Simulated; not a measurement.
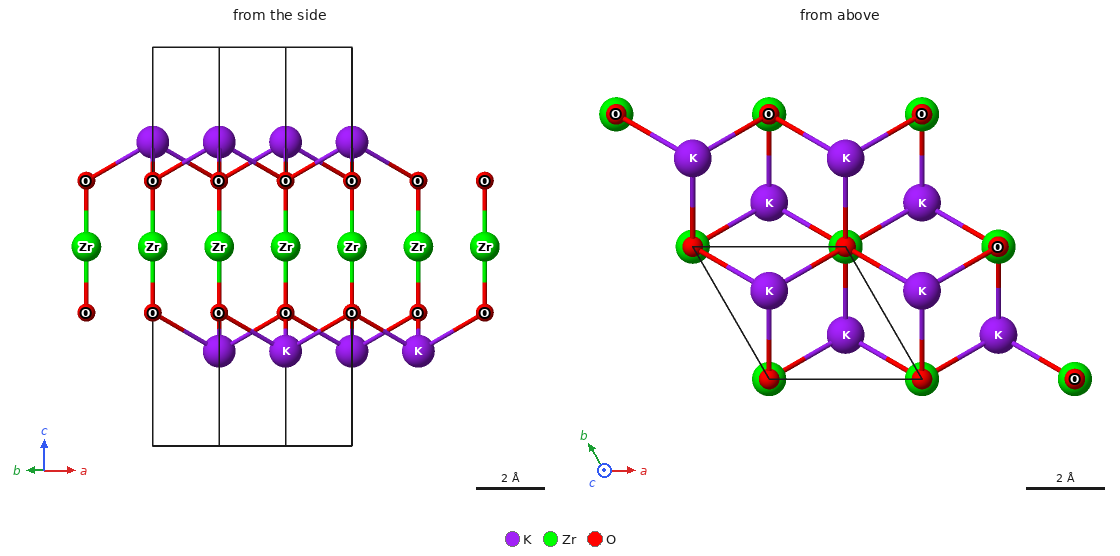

A ball-and-stick picture of a periodic slab, seen from the side and from above. The surface normal points up in side views; the box is the simulation cell. 2×2 cells are drawn in the plane, with atoms at the edges repeated.

The cell holds 2 K, 1 Zr, 2 O.

Name the terminations.

The top face ends in K, the bottom face in K. The two faces are alike.

How far does the slab extend along the normal?

About 6 Å from the lowest to the highest atom, with about 6 Å of vacuum to the next image.

How are the atomic planes stacked?

Five planes: K / O / Zr / O / K.

How are the atoms bonded?

About every K there are three O in a trigonal pyramidal arrangement at about 2.5 Å. Each Zr has two O in a linear arrangement at about 2.0 Å. O bonds to three K and one Zr in a distorted tetrahedral arrangement (about 2.5 Å to K, 2.0 Å to Zr). The contacts within bonding distance build K2ZrO2 layers parallel to the surface.

Its origin is a structure type filled with these elements by a generator (whether the compound takes this form wasn't checked). Atoms and cell were optimised with DFT PBE, scalar-relativistic, plane waves, PAW.

The PBE cell relaxation behind this (5 atoms in its input) took 42 s (wall time) on one thread of Intel Xeon Platinum 8259CL (Skylake/Cascade Lake), with a peak memory of 0.62 GiB. Command: `dft run input.yaml --threads 1 --pin off --max-ram 2560MiB --backend cpu --events-out ev --progress --plain --runs-dir out`. The host was shared with other jobs. The program was a development build.
